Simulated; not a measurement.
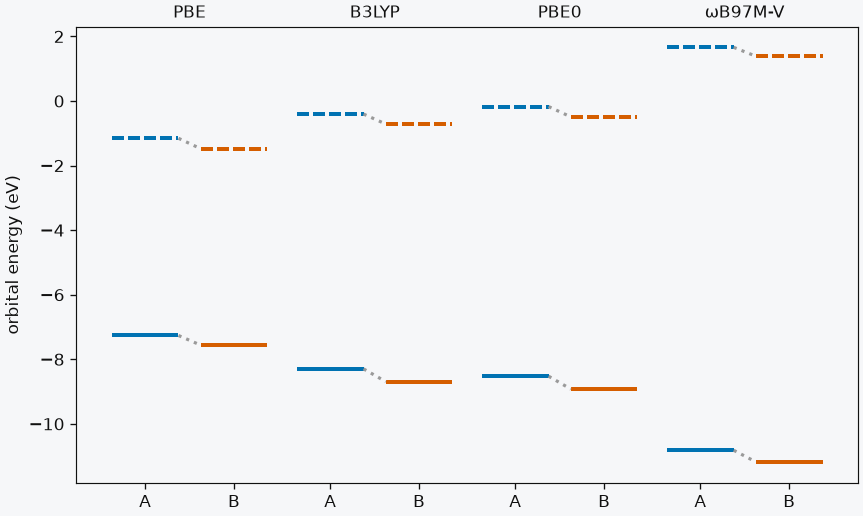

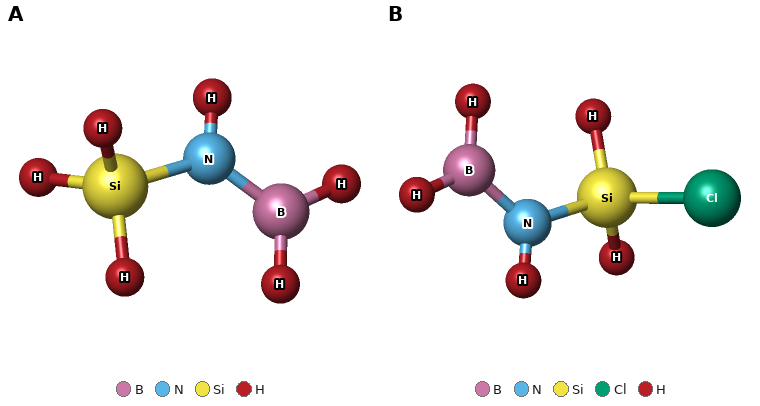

One change: A, BSiNH₆ (SMILES BN[SiH3]), becomes B, BSiNH₅Cl (SMILES BN[SiH2]Cl). H on Si is replaced by Cl. HOMO (solid) and LUMO (dashed) computed in def2-TZVPP at PBE0-D4/def2-TZVP geometries, both minima by their frequencies, gas phase. Empty levels above zero depend strongly on the basis.

**What does the change do to HOMO and LUMO?**

PBE: the HOMO falls by 0.30 eV, the LUMO falls by 0.32 eV, and the separation goes from 6.11 to 6.08 eV. B3LYP: the HOMO falls by 0.40 eV, the LUMO falls by 0.31 eV, and the separation goes from 7.89 to 7.98 eV. PBE0: the HOMO falls by 0.40 eV, the LUMO falls by 0.32 eV, and the separation goes from 8.35 to 8.43 eV. ωB97M-V: the HOMO falls by 0.36 eV, the LUMO falls by 0.28 eV, and the separation goes from 12.48 to 12.57 eV.

**Do the functionals agree on the effect?**

They agree on the direction for both levels; the HOMO shift lies between −0.40 and −0.30 eV and the LUMO shift between −0.32 and −0.28 eV, while the separations themselves differ by up to 6.5 eV between functionals.

Known limits of this run: one conformer of each flexible molecule.
